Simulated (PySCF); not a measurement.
Input file:

```
{"job": {"kind": "nmr", "xc": "PBE0", "basis": "pcSseg-1"}, "charge": 0, "multiplicity": 1}
C     -3.105996    -0.299306    -0.376573
N     -1.759426    -0.739082    -0.193594
C     -0.798870    -0.017468    -0.549215
C      0.617491    -0.469553    -0.385466
O      1.442816     0.630908    -0.157211
Si     3.015271     0.659121     0.233461
H     -3.595811    -0.301366     0.597651
H     -3.188042     0.698771    -0.827517
H     -3.616895    -1.028455    -1.006214
H     -0.913132     0.980081    -0.997495
H      0.931588    -0.982702    -1.307202
H      0.681615    -1.191135     0.435933
H      3.264800    -0.071039     1.480066
H      3.830412     0.042813    -0.819326
H      3.189765     2.096401     0.345137
```

Command:

```sh
OMP_NUM_THREADS=1 python probes_run.py task.json out
```

Geometry: GFN2-xTB.

Theory: PBE0/pcSseg-1, SCF density, gas phase, non-relativistic in PySCF 2.14.0.

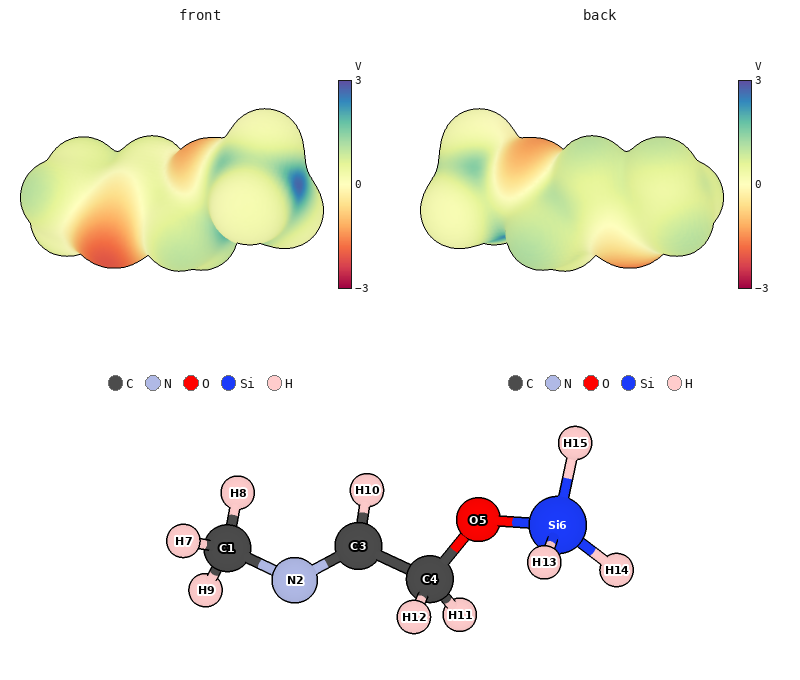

C$_{3}$H$_{9}$NOSi (SMILES C/N=C/CO[SiH3]). The electrostatic potential painted on the density surface at 0.004 e/bohr³, seen from the front and from behind; the colour scale runs from red (negative) to blue (positive). The bare structure is drawn below in the same view.

### Which sites attract a positive test charge, and which a negative one?

A positive charge is drawn to the negative regions and a negative charge to the positive ones. The most negative region (about −2.0 V) lies over N2, the most positive (about +2.5 V) over Si6. N2 is a likely acceptor of a hydrogen bond.

Timing: the PBE0/pcSseg-1 NMR shielding run behind this (15 atoms in its input) took 11 s of wall time on one thread of AMD EPYC 9R45, with a peak memory of 0.72 GiB. The host was shared, so the time is rough.
